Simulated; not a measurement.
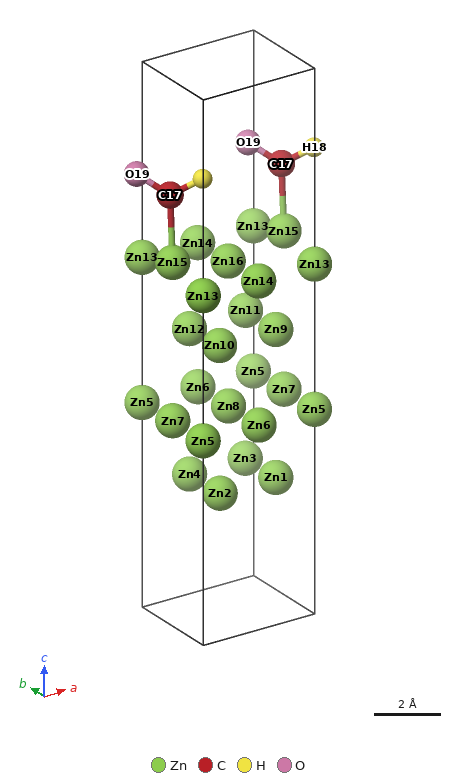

Figure 1. The starting structure (ball-and-stick view of the cell of the calculation, with the vacuum cut short, seen slightly off an axis; atoms are numbered from 1 in the order of the input). An atom can appear more than once, as a periodic image.

## Zn16HCO: molecular dynamics (part 1 of 3)

- system: Zn16HCO (slab, 19 atoms in the cell)
- method: DFT PBE-D3(BJ), scalar-relativistic, plane waves, PAW, no spin polarisation

The input holds or restrains some coordinates. It belongs to a series of runs on one base structure; here: dynamics from the start. Figures and captions count atoms from 1; the log counts them from 0 in places.

Input file
```yaml
crystal:
  lattice:
    - [5.32, 0.0, 0.0]
    - [2.66, 4.607255, 0.0]
    - [0.0, 0.0, 19.40544]
  atoms:
    - { symbol: Zn, position: [-0.1666667, 0.3333333, 0.0515319] }
    - { symbol: Zn, position: [0.3333333, 0.3333333, 0.0515319] }
    - { symbol: Zn, position: [-0.1666667, 0.8333333, 0.0515319] }
    - { symbol: Zn, position: [0.3333333, 0.8333333, 0.0515319] }
    - { symbol: Zn, position: [-0.00216228, 0.00016865, 0.17373619] }
    - { symbol: Zn, position: [0.49958114, 9.496e-05, 0.17363208] }
    - { symbol: Zn, position: [-0.00108852, 0.49958669, 0.17525244] }
    - { symbol: Zn, position: [0.49969695, 0.49825431, 0.17364934] }
    - { symbol: Zn, position: [-0.16635404, 0.33412422, 0.29020246] }
    - { symbol: Zn, position: [0.32904709, 0.33458102, 0.29005716] }
    - { symbol: Zn, position: [-0.16587601, 0.82982416, 0.2904264] }
    - { symbol: Zn, position: [0.33186383, 0.8323837, 0.28629396] }
    - { symbol: Zn, position: [-0.00223797, -0.00162118, 0.40809016] }
    - { symbol: Zn, position: [0.49619755, -0.00111739, 0.40633657] }
    - { symbol: Zn, position: [-0.00293179, 0.49754592, 0.43084656] }
    - { symbol: Zn, position: [0.49663522, 0.4986221, 0.40750201] }
    - { symbol: C, position: [-0.0125603, 0.52188608, 0.53850955] }
    - { symbol: H, position: [0.18146, 0.34420801, 0.56579965] }
    - { symbol: O, position: [-0.20968863, 0.71027504, 0.57087612] }
basis:
  ecutwfc: 420.0
kpoints:
  mp_grid: { grid: [4, 4, 1] }
hamiltonian:
  xc: pbe
  dispersion: d3bj
scf:
  occupations: { method: fermi_dirac, width: 0.15 }
  lower_state_search: "off"
md:
  timestep: 0.5
  n_steps: 160
  ensemble: nvt_nose_hoover
  temperature: 1200.0
  initial_velocities: maxwell_boltzmann
  seed: 964284
  nose_hoover: { tau: 50.0, chain_length: 1 }
  constraints: [{ sites: [0, 1, 2, 3] }]
```

Hardware: 4 threads of Intel Xeon (Sapphire Rapids), 16 GiB of memory available, shared host.

Launched with:
```bash
dft run input.yaml --threads 4 --pin off --max-ram 10240MiB --backend cpu --events-out ev --progress --plain --runs-dir out
```

The program's output
```
Warning: md: disabling space-group detection — thermal motion breaks the input geometry's symmetry, so no spatial operation reduces the k-mesh or symmetrises the density; time reversal is kept, so that k and −k are solved as one point where they differ and the mesh holds both, and exact exchange and, on two spinor components, a DFT+U term hold to it where the run has them: on two components no moment then forms, and a state that bears one, which a typed moment (crystal.atoms[].spin; refused beside efield: under a hybrid functional) reaches, can lie lower, under hf by electronvolts; crystal.symmetry.detect: false (a key that needs symmetry detection or time reversal refuses this as the deck is read) with time_reversal: false beside it drops time reversal too
band count auto-derived: 125 (N_el = 203.0; filled up to band 102; 122 by the electrons, moments and atoms)
Engine: dft, x86_64-unknown-linux-gnu
Pseudopotentials: kind: paw
Pseudopotential: Zn, paw, valence charge 12, recommended cutoff 420 eV (normal), Zn.paw
Pseudopotential: C, paw, valence charge 4, recommended cutoff 420 eV (normal), C.paw
Pseudopotential: H, paw, valence charge 1, recommended cutoff 420 eV (normal), H.paw
Pseudopotential: O, paw, valence charge 6, recommended cutoff 420 eV (normal), O.paw
Functional definition: PBE
  parameter kappa = 0.804
  parameter beta = 0.06672455060314922
  exchange = pbe_x(kappa = kappa, mu = beta*pi^2/3)
  correlation = pbe_c(beta = beta)
Crystal: 19 atoms, lattice volume = 475.639 Å³
Basis set: ecut = 420 eV, 9251 PW (Γ), exchange–correlation on 72×72×270 points (8 copies of the dense FFT grid, shifted against one another)
Bands: 125, of which v1, the nominal top of the filled ones, is band 102 counted from 1 (101 counted from 0)
Symmetry: 1 space group operations
k-points: 10 of 16 (time reversal used)
Non-local potential: Zn, projectors of the file, l = 0: 2, l = 1: 2, l = 2: 3, l = 3: 1
Non-local potential: C, projectors of the file, l = 0: 2, l = 1: 2, l = 2: 1
Non-local potential: H, projectors of the file, l = 0: 2, l = 1: 1
Non-local potential: O, projectors of the file, l = 0: 2, l = 1: 2, l = 2: 1
PAW form: soft (Blöchl's): semilocal exchange-correlation on the pseudo side does not see the compensation charge
PAW one-centre angular grid: Zn, 590 points (default); XC on 64 Gauss nodes
PAW one-centre angular grid: C, 110 points (default); XC on 64 Gauss nodes
PAW one-centre angular grid: H, 110 points (default); XC on 64 Gauss nodes
PAW one-centre angular grid: O, 110 points (default); XC on 64 Gauss nodes
Initial density: superposition of atomic densities (neutral atoms: chi_scale 0, normalization atom), corrected by the library's trained network
Initial wavefunctions: pseudopotential atomic-orbital guess
Functional: x = pbe(κ = 0.804, μ = 0.2195149727645171), c = pbe(β = 0.06672455060314922)
SCF iter   1: F=—  HF=-53941.316558 eV  |F-HF|=—  |Δ(HF+E_count)|=         —  Δρ=4.91e-3  dr2=2.23e0  ethr=1.77e-3  ⟨swp⟩=11.4  Hψ=7377  notcnv=0  defer=41
preconditioner: auto → LDOS  [metal: Δε(μ)=0.009 eV  Ē_g=10.750 eV  σ=0.150 eV  W_gap=0.02  n_scr=86 (ndim 8)  ℏωp=24.3 eV  f_vac=0.414  D(μ)=5.51/eV (n_scr^D=26)  β→1.0]
SCF iter   2: F=—  HF=-53941.222130 eV  |F-HF|=—  |Δ(HF+E_count)|=   9.44e-2  Δρ=4.01e-3  dr2=2.38e-1  ethr=1.10e-3  ⟨swp⟩=2.1  Hψ=1590  notcnv=0  defer=53
SCF iter   3: F=—  HF=-53941.186067 eV  |F-HF|=—  |Δ(HF+E_count)|=   3.61e-2  Δρ=1.32e-3  dr2=1.27e-2  ethr=1.17e-4  ⟨swp⟩=2.0  Hψ=2241  notcnv=0  defer=53
SCF iter   4: F=—  HF=-53941.185367 eV  |F-HF|=—  |Δ(HF+E_count)|=   7.00e-4  Δρ=8.86e-4  dr2=3.12e-3  ethr=6.24e-6  ⟨swp⟩=2.0  Hψ=2201  notcnv=0  defer=53
SCF iter   5: F=—  HF=-53941.184366 eV  |F-HF|=—  |Δ(HF+E_count)|=   1.00e-3  Δρ=1.56e-4  dr2=1.53e-4  ethr=1.54e-6  ⟨swp⟩=2.0  Hψ=2275  notcnv=0  defer=53
SCF iter   6: F=—  HF=-53941.184441 eV  |F-HF|=—  |Δ(HF+E_count)|=   7.49e-5  Δρ=5.62e-5  dr2=1.68e-5  ethr=7.54e-8  ⟨swp⟩=2.0  Hψ=2223  notcnv=0  defer=53
SCF iter   7: F=—  HF=-53941.184536 eV  |F-HF|=—  |Δ(HF+E_count)|=   9.47e-5  Δρ=3.03e-5  dr2=3.96e-6  ethr=8.27e-9  ⟨swp⟩=2.0  Hψ=2249  notcnv=0  defer=53
SCF iter   8: F=—  HF=-53941.184536 eV  |F-HF|=—  |Δ(HF+E_count)|=   3.62e-7  Δρ=1.69e-5  dr2=1.23e-6  ethr=1.95e-9  ⟨swp⟩=2.0  Hψ=2182  notcnv=0  defer=53
SCF iter   9: F=—  HF=-53941.184536 eV  |F-HF|=—  |Δ(HF+E_count)|=   4.16e-8  Δρ=7.29e-6  dr2=2.30e-7  ethr=6.06e-10  ⟨swp⟩=2.0  Hψ=2146  notcnv=0  defer=53
SCF iter  10: F=—  HF=-53941.184536 eV  |F-HF|=—  |Δ(HF+E_count)|=  3.35e-10  Δρ=2.79e-6  dr2=3.52e-8  ethr=1.13e-10  ⟨swp⟩=2.0  Hψ=2238  notcnv=0  defer=53
SCF iter  11: F=-53941.184536 eV  HF=-53941.184536 eV  |F-HF|=1.16e-8  |Δ(HF+E_count)|=  4.15e-10  Δρ=1.66e-6  dr2=8.35e-9  ethr=9.36e-12  ⟨swp⟩=5.4  Hψ=5539  notcnv=0
SCF 1 converged in 11 iterations: F = -53941.184536 eV  dr2 = 8.35e-9
  greatest PAW one-centre occupation: 0.983 electrons in one spin orbital (limit 2), on the Zn atom at site 14 (counted from 0), in its partial waves of l = 2
md step     0: t =     0.00 fs  T =  1200.0 K  F+E_penalty+E_count = -53941.18453622 eV  E_kin = 2.326680 eV  conserved = -53938.85785624 eV  (11 SCF iters)
Initial density: handed on by an earlier stage of this run
Initial wavefunctions: those handed on with the density
iter 1 solved again at ethr=1.13e-6 eV; its pass at ethr=3.10e-3 eV (dr2=2.29e-3 eV) is discarded
SCF iter   1: F=—  HF=-53941.182656 eV  |F-HF|=—  |Δ(HF+E_count)|=         —  Δρ=1.10e-3  dr2=2.73e-3  ethr=1.13e-6  ⟨swp⟩=3.0  Hψ=6366  notcnv=0
preconditioner: auto → LDOS  [metal: Δε(μ)=0.044 eV  Ē_g=10.694 eV  σ=0.150 eV  W_gap=0.07  n_scr=86 (ndim 8)  ℏωp=24.3 eV  f_vac=0.413  D(μ)=6.28/eV (n_scr^D=38)  β→1.0]
SCF iter   2: F=—  HF=-53941.182281 eV  |F-HF|=—  |Δ(HF+E_count)|=   3.74e-4  Δρ=3.21e-4  dr2=2.79e-4  ethr=1.13e-6  ⟨swp⟩=3.0  Hψ=2284  notcnv=0
SCF iter   3: F=—  HF=-53941.182254 eV  |F-HF|=—  |Δ(HF+E_count)|=   2.68e-5  Δρ=1.16e-4  dr2=4.48e-5  ethr=1.38e-7  ⟨swp⟩=3.0  Hψ=2295  notcnv=0
SCF iter   4: F=—  HF=-53941.182180 eV  |F-HF|=—  |Δ(HF+E_count)|=   7.43e-5  Δρ=6.17e-5  dr2=1.19e-5  ethr=2.21e-8  ⟨swp⟩=2.0  Hψ=2285  notcnv=0
SCF iter   5: F=—  HF=-53941.182318 eV  |F-HF|=—  |Δ(HF+E_count)|=   1.38e-4  Δρ=2.02e-5  dr2=1.59e-6  ethr=5.87e-9  ⟨swp⟩=2.0  Hψ=2251  notcnv=0
SCF iter   6: F=—  HF=-53941.182320 eV  |F-HF|=—  |Δ(HF+E_count)|=   1.49e-6  Δρ=1.04e-5  dr2=4.40e-7  ethr=7.85e-10  ⟨swp⟩=2.0  Hψ=2276  notcnv=0
SCF iter   7: F=—  HF=-53941.182320 eV  |F-HF|=—  |Δ(HF+E_count)|=   1.46e-8  Δρ=5.75e-6  dr2=1.16e-7  ethr=2.17e-10  ⟨swp⟩=2.0  Hψ=2267  notcnv=0
SCF iter   8: F=-53941.182320 eV  HF=-53941.182320 eV  |F-HF|=2.04e-9  |Δ(HF+E_count)|=   5.09e-8  Δρ=1.24e-6  dr2=1.07e-8  ethr=9.36e-12  ⟨swp⟩=4.4  Hψ=6500  notcnv=0
SCF 2 converged in 8 iterations: F = -53941.182320 eV  dr2 = 1.07e-8
md step     1: t =     0.50 fs  T =  1198.8 K  F+E_penalty+E_count = -53941.18231957 eV  E_kin = 2.324447 eV  conserved = -53938.85787304 eV  (8 SCF iters, 3 dispersion substeps)
[... from here on the SCF iterations and repeated set-up lines of each step are left out, up to the last step ...]
md step     2: t =     1.00 fs  T =  1195.5 K  F+E_penalty+E_count = -53941.17579906 eV  E_kin = 2.317936 eV  conserved = -53938.85786338 eV  (8 SCF iters, 3 dispersion substeps)
md step     3: t =     1.50 fs  T =  1190.0 K  F+E_penalty+E_count = -53941.16521067 eV  E_kin = 2.307382 eV  conserved = -53938.85783164 eV  (8 SCF iters, 3 dispersion substeps)
md step     4: t =     2.00 fs  T =  1182.8 K  F+E_penalty+E_count = -53941.15112928 eV  E_kin = 2.293353 eV  conserved = -53938.85778550 eV  (8 SCF iters, 3 dispersion substeps)
md step     5: t =     2.50 fs  T =  1174.2 K  F+E_penalty+E_count = -53941.13434733 eV  E_kin = 2.276635 eV  conserved = -53938.85773417 eV  (3 SCF iters, 3 dispersion substeps)
md step     6: t =     3.00 fs  T =  1164.6 K  F+E_penalty+E_count = -53941.11573339 eV  E_kin = 2.258092 eV  conserved = -53938.85768582 eV  (4 SCF iters, 3 dispersion substeps)
md step     7: t =     3.50 fs  T =  1154.5 K  F+E_penalty+E_count = -53941.09610134 eV  E_kin = 2.238535 eV  conserved = -53938.85764657 eV  (3 SCF iters, 3 dispersion substeps)
md step     8: t =     4.00 fs  T =  1144.3 K  F+E_penalty+E_count = -53941.07610883 eV  E_kin = 2.218621 eV  conserved = -53938.85762064 eV  (3 SCF iters, 3 dispersion substeps)
md step     9: t =     4.50 fs  T =  1134.0 K  F+E_penalty+E_count = -53941.05618969 eV  E_kin = 2.198785 eV  conserved = -53938.85760990 eV  (3 SCF iters, 3 dispersion substeps)
md step    10: t =     5.00 fs  T =  1123.9 K  F+E_penalty+E_count = -53941.03652211 eV  E_kin = 2.179209 eV  conserved = -53938.85761411 eV  (8 SCF iters, 3 dispersion substeps)
md step    11: t =     5.50 fs  T =  1113.9 K  F+E_penalty+E_count = -53941.01703156 eV  E_kin = 2.159823 eV  conserved = -53938.85763142 eV  (4 SCF iters, 3 dispersion substeps)
md step    12: t =     6.00 fs  T =  1103.9 K  F+E_penalty+E_count = -53940.99743005 eV  E_kin = 2.140348 eV  conserved = -53938.85765744 eV  (3 SCF iters, 3 dispersion substeps)
md step    13: t =     6.50 fs  T =  1093.6 K  F+E_penalty+E_count = -53940.97729467 eV  E_kin = 2.120370 eV  conserved = -53938.85768484 eV  (3 SCF iters, 3 dispersion substeps)
md step    14: t =     7.00 fs  T =  1082.8 K  F+E_penalty+E_count = -53940.95618546 eV  E_kin = 2.099462 eV  conserved = -53938.85770441 eV  (3 SCF iters, 3 dispersion substeps)
md step    15: t =     7.50 fs  T =  1071.4 K  F+E_penalty+E_count = -53940.93379472 eV  E_kin = 2.077328 eV  conserved = -53938.85770616 eV  (3 SCF iters, 3 dispersion substeps)
md step    16: t =     8.00 fs  T =  1059.3 K  F+E_penalty+E_count = -53940.91010376 eV  E_kin = 2.053962 eV  conserved = -53938.85768218 eV  (3 SCF iters, 3 dispersion substeps)
md step    17: t =     8.50 fs  T =  1046.9 K  F+E_penalty+E_count = -53940.88550387 eV  E_kin = 2.029759 eV  conserved = -53938.85763035 eV  (4 SCF iters, 3 dispersion substeps)
md step    18: t =     9.00 fs  T =  1034.4 K  F+E_penalty+E_count = -53940.86082442 eV  E_kin = 2.005544 eV  conserved = -53938.85755750 eV  (3 SCF iters, 3 dispersion substeps)
md step    19: t =     9.50 fs  T =  1022.5 K  F+E_penalty+E_count = -53940.83722048 eV  E_kin = 1.982461 eV  conserved = -53938.85747957 eV  (3 SCF iters, 3 dispersion substeps)
md step    20: t =    10.00 fs  T =  1011.8 K  F+E_penalty+E_count = -53940.81591368 eV  E_kin = 1.961712 eV  conserved = -53938.85741839 eV  (8 SCF iters, 3 dispersion substeps)
md step    21: t =    10.50 fs  T =  1002.7 K  F+E_penalty+E_count = -53940.79784948 eV  E_kin = 1.944224 eV  conserved = -53938.85739425 eV  (4 SCF iters, 3 dispersion substeps)
md step    22: t =    11.00 fs  T =   995.6 K  F+E_penalty+E_count = -53940.78339391 eV  E_kin = 1.930358 eV  conserved = -53938.85741628 eV  (3 SCF iters, 3 dispersion substeps)
md step    23: t =    11.50 fs  T =   990.1 K  F+E_penalty+E_count = -53940.77219869 eV  E_kin = 1.919775 eV  conserved = -53938.85747792 eV  (3 SCF iters, 3 dispersion substeps)
md step    24: t =    12.00 fs  T =   985.9 K  F+E_penalty+E_count = -53940.76330073 eV  E_kin = 1.911532 eV  conserved = -53938.85756014 eV  (4 SCF iters, 3 dispersion substeps)
md step    25: t =    12.50 fs  T =   982.2 K  F+E_penalty+E_count = -53940.75541563 eV  E_kin = 1.904370 eV  conserved = -53938.85763876 eV  (3 SCF iters, 3 dispersion substeps)
md step    26: t =    13.00 fs  T =   978.4 K  F+E_penalty+E_count = -53940.74730242 eV  E_kin = 1.897070 eV  conserved = -53938.85769426 eV  (4 SCF iters, 3 dispersion substeps)
md step    27: t =    13.50 fs  T =   974.1 K  F+E_penalty+E_count = -53940.73806560 eV  E_kin = 1.888744 eV  conserved = -53938.85771768 eV  (3 SCF iters, 3 dispersion substeps)
md step    28: t =    14.00 fs  T =   969.1 K  F+E_penalty+E_count = -53940.72731218 eV  E_kin = 1.879000 eV  conserved = -53938.85770974 eV  (4 SCF iters, 3 dispersion substeps)
md step    29: t =    14.50 fs  T =   963.4 K  F+E_penalty+E_count = -53940.71515344 eV  E_kin = 1.867941 eV  conserved = -53938.85767733 eV  (3 SCF iters, 3 dispersion substeps)
md step    30: t =    15.00 fs  T =   957.3 K  F+E_penalty+E_count = -53940.70209425 eV  E_kin = 1.856063 eV  conserved = -53938.85763069 eV  (8 SCF iters, 3 dispersion substeps)
md step    31: t =    15.50 fs  T =   951.1 K  F+E_penalty+E_count = -53940.68886999 eV  E_kin = 1.844091 eV  conserved = -53938.85758057 eV  (4 SCF iters, 3 dispersion substeps)
md step    32: t =    16.00 fs  T =   945.3 K  F+E_penalty+E_count = -53940.67628153 eV  E_kin = 1.832818 eV  conserved = -53938.85753596 eV  (2 SCF iters, 3 dispersion substeps)
md step    33: t =    16.50 fs  T =   940.2 K  F+E_penalty+E_count = -53940.66505748 eV  E_kin = 1.822968 eV  conserved = -53938.85750223 eV  (4 SCF iters, 3 dispersion substeps)
md step    34: t =    17.00 fs  T =   936.1 K  F+E_penalty+E_count = -53940.65575468 eV  E_kin = 1.815099 eV  conserved = -53938.85748238 eV  (3 SCF iters, 3 dispersion substeps)
md step    35: t =    17.50 fs  T =   933.3 K  F+E_penalty+E_count = -53940.64869656 eV  E_kin = 1.809532 eV  conserved = -53938.85747845 eV  (3 SCF iters, 3 dispersion substeps)
md step    36: t =    18.00 fs  T =   931.6 K  F+E_penalty+E_count = -53940.64394484 eV  E_kin = 1.806333 eV  conserved = -53938.85749019 eV  (4 SCF iters, 3 dispersion substeps)
md step    37: t =    18.50 fs  T =   931.1 K  F+E_penalty+E_count = -53940.64130260 eV  E_kin = 1.805309 eV  conserved = -53938.85751516 eV  (3 SCF iters, 3 dispersion substeps)
md step    38: t =    19.00 fs  T =   931.5 K  F+E_penalty+E_count = -53940.64035008 eV  E_kin = 1.806047 eV  conserved = -53938.85754885 eV  (3 SCF iters, 3 dispersion substeps)
md step    39: t =    19.50 fs  T =   932.5 K  F+E_penalty+E_count = -53940.64051690 eV  E_kin = 1.807985 eV  conserved = -53938.85758456 eV  (3 SCF iters, 3 dispersion substeps)
md step    40: t =    20.00 fs  T =   933.8 K  F+E_penalty+E_count = -53940.64119164 eV  E_kin = 1.810520 eV  conserved = -53938.85761310 eV  (8 SCF iters, 3 dispersion substeps)
md step    41: t =    20.50 fs  T =   935.1 K  F+E_penalty+E_count = -53940.64185836 eV  E_kin = 1.813146 eV  conserved = -53938.85762580 eV  (5 SCF iters, 3 dispersion substeps)
md step    42: t =    21.00 fs  T =   936.4 K  F+E_penalty+E_count = -53940.64223135 eV  E_kin = 1.815583 eV  conserved = -53938.85761764 eV  (4 SCF iters, 3 dispersion substeps)
md step    43: t =    21.50 fs  T =   937.6 K  F+E_penalty+E_count = -53940.64233983 eV  E_kin = 1.817857 eV  conserved = -53938.85758946 eV  (4 SCF iters, 3 dispersion substeps)
md step    44: t =    22.00 fs  T =   938.8 K  F+E_penalty+E_count = -53940.64250711 eV  E_kin = 1.820281 eV  conserved = -53938.85755215 eV  (4 SCF iters, 3 dispersion substeps)
md step    45: t =    22.50 fs  T =   940.4 K  F+E_penalty+E_count = -53940.64319186 eV  E_kin = 1.823295 eV  conserved = -53938.85752567 eV  (3 SCF iters, 3 dispersion substeps)
md step    46: t =    23.00 fs  T =   942.4 K  F+E_penalty+E_count = -53940.64471807 eV  E_kin = 1.827203 eV  conserved = -53938.85752979 eV  (4 SCF iters, 3 dispersion substeps)
md step    47: t =    23.50 fs  T =   944.8 K  F+E_penalty+E_count = -53940.64699055 eV  E_kin = 1.831899 eV  conserved = -53938.85757601 eV  (4 SCF iters, 3 dispersion substeps)
md step    48: t =    24.00 fs  T =   947.3 K  F+E_penalty+E_count = -53940.64932995 eV  E_kin = 1.836707 eV  conserved = -53938.85766185 eV  (4 SCF iters, 3 dispersion substeps)
```

Timing: the PBE-D3(BJ) dynamics run behind this (19 atoms in its input) took 18 min of wall time on 4 threads of Intel Xeon Platinum 8488C (Sapphire Rapids). The machine was shared, so the time is rough. The program was a development build.
